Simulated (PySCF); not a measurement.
## Run report: C$_{2}$H$_{6}$N$_{4}$Ra, single-point calculation

The run: single-point calculation of C$_{2}$H$_{6}$N$_{4}$Ra (Ra(amd)2). Method and program: RKS CAM-B3LYP, Ra CRENBL with ECP78, N def2-SVP, C def2-SVP, H def2-SVP; non-relativistic Hamiltonian with a scalar-relativistic core potential; density fitting (PySCF 2.14.0).

It belongs to a series of runs on one base structure; here: singlet excitations, Tamm-Dancoff CAM-B3LYP.

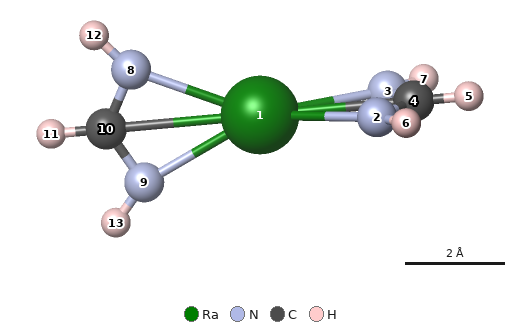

Figure 1. The input geometry (ball-and-stick view, seen at a tilt; atoms are numbered from 1 in the order of the input). Sticks mark near contacts.

The input
```python
mol = gto.M(atom='''
Ra    -0.00000     0.00000     0.00000
N      0.83099     0.83099     2.49948
N     -0.83099    -0.83099     2.49948
C      0.00000    -0.00000     3.14273
H      0.00000    -0.00000     4.26630
H      1.38092     1.38092     3.16823
H     -1.38092    -1.38092     3.16823
N      0.83099    -0.83099    -2.49948
N     -0.83099     0.83099    -2.49948
C     -0.00000     0.00000    -3.14273
H     -0.00000     0.00000    -4.26630
H      1.38092    -1.38092    -3.16823
H     -1.38092     1.38092    -3.16823''',
    basis={'Ra': 'CRENBL', 'N': 'def2-SVP', 'C': 'def2-SVP', 'H': 'def2-SVP'},
    ecp={'Ra': 'CRENBL'},
    charge=0, spin=0)
mf = dft.RKS(mol, xc='CAMB3LYP')
mf.grids.atom_grid = (50, 194)  # f atoms: at least (60, 302), unpruned
mf = mf.density_fit()  # Ra AutoAux, N def2-universal-JKFIT, C def2-universal-JKFIT, H def2-universal-JKFIT
mf.conv_tol = 1e-08; mf.max_cycle = 55
mf.kernel(dm0)
```

The script is an equivalent of the set-up of the self-consistent field. The run itself was carried out by a driver, which started from the orbitals of the step before it where there was one and computed the further properties.

Run on 4 threads of Arm Neoverse V1, 24 GiB of memory available, shared host.

Command:
```bash
OMP_NUM_THREADS=4 python <driver script>
```

Output
```
init E= -322.607998229957
  HOMO = -0.249192401397138  LUMO = -0.000510797549774011  gap/eV = 6.76697
cycle= 1 E= -322.613617863898  delta_E= -0.00562  |g|= 0.0668  |ddm|= 1.17
  HOMO = -0.239154402365486  LUMO = 0.000382866499384349  gap/eV = 6.51814
cycle= 2 E= -322.613399274775  delta_E= 0.000219  |g|= 0.0742  |ddm|= 0.124
  HOMO = -0.245030047373588  LUMO = -0.000611627265133308  gap/eV = 6.65096
cycle= 3 E= -322.614570679371  delta_E= -0.00117  |g|= 0.00603  |ddm|= 0.0741
  HOMO = -0.24449099914181  LUMO = -0.000423575518293973  gap/eV = 6.64141
cycle= 4 E= -322.61458056502  delta_E= -9.89e-06  |g|= 0.000847  |ddm|= 0.0135
  HOMO = -0.244606001452753  LUMO = -0.000461699972584384  gap/eV = 6.64350
cycle= 5 E= -322.614580768945  delta_E= -2.04e-07  |g|= 0.000322  |ddm|= 0.00161
  HOMO = -0.244565560477849  LUMO = -0.000459067211622255  gap/eV = 6.64248
cycle= 6 E= -322.614580802605  delta_E= -3.37e-08  |g|= 5.77e-05  |ddm|= 0.000695
  HOMO = -0.244570228469849  LUMO = -0.000453931102747163  gap/eV = 6.64274
cycle= 7 E= -322.614580804074  delta_E= -1.47e-09  |g|= 8.47e-06  |ddm|= 0.000194
  HOMO = -0.244569665550975  LUMO = -0.000454893712245052  gap/eV = 6.64270
```

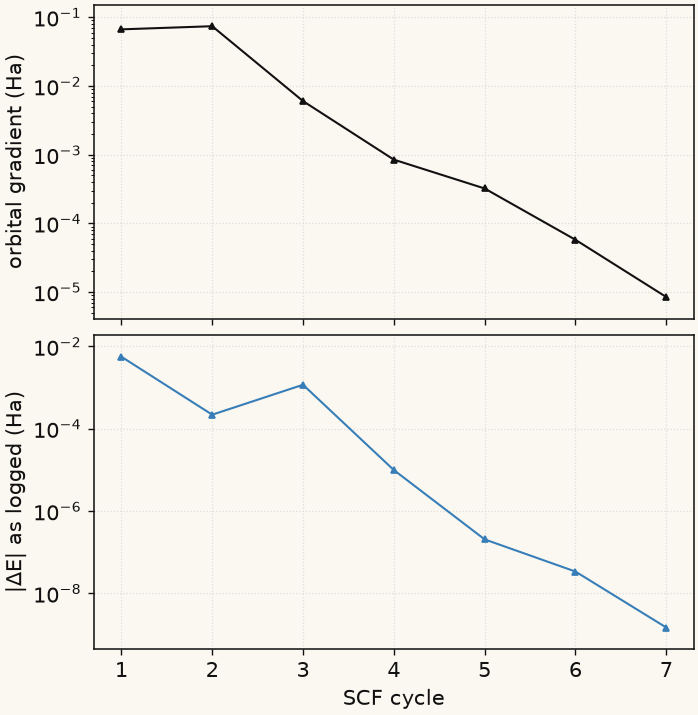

Figure 2. Convergence of the self-consistent field: orbital gradient and size of the energy change against the SCF cycle. The residual falls almost steadily, with no more than small rises.

```
Extra cycle  E= -322.614580804102  delta_E= -2.81e-11  |g|= 3.98e-06  |ddm|= 4.78e-05
converged SCF energy = -322.614580804102
```

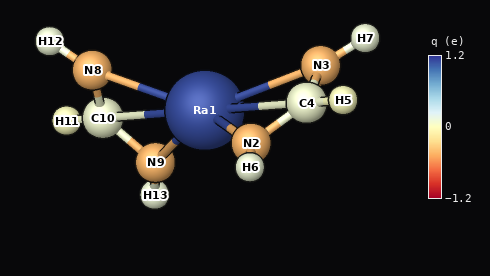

Figure 3. Mulliken charges, as the colour of each atom (ball-and-stick view, seen at a tilt; atoms are numbered from 1 in the order of the input). By element: Ra +1.10, N −0.42, C +0.08 and H 0.00 to +0.10 e.

Summary

| quantity | value |
| --- | --- |
| outcome | converged |
| total energy | −322.614581 hartree |
| HOMO | −6.66 eV |
| LUMO | −0.01 eV |
| dipole moment | 0.00 D |
| wall time | 90 s (CPU time 6 min) |
| peak memory | 4.2 GiB |
